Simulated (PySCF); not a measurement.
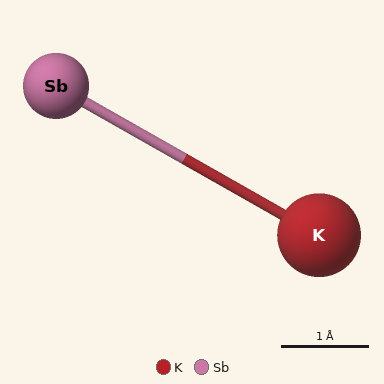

A diatomic species, drawn at its HF/3-21G (ROHF) bond length. Charge 0, triplet. Singly occupied orbitals: π↑↑. Program: PySCF 2.14.0; non-relativistic.

Give the equilibrium distance, the harmonic wavenumber and the dissociation energy to ground-configuration atoms with CCSD(T)/3-21G (ROHF); CCSD/3-21G (ROHF); HF/3-21G (ROHF); PBE0/3-21G (UKS).

The species is KSb.

| level | r_e (Å) | ω_e (cm⁻¹) | D_e (eV) |
| --- | --- | --- | --- |
| CCSD(T)/3-21G (ROHF) | 3.643 | 112 | 0.50 |
| CCSD/3-21G (ROHF) | 3.636 | 113 | 0.48 |
| HF/3-21G (ROHF) | 3.533 | 137 | 0.01 |
| PBE0/3-21G (UKS) | 3.480 | 130 | 1.00 |
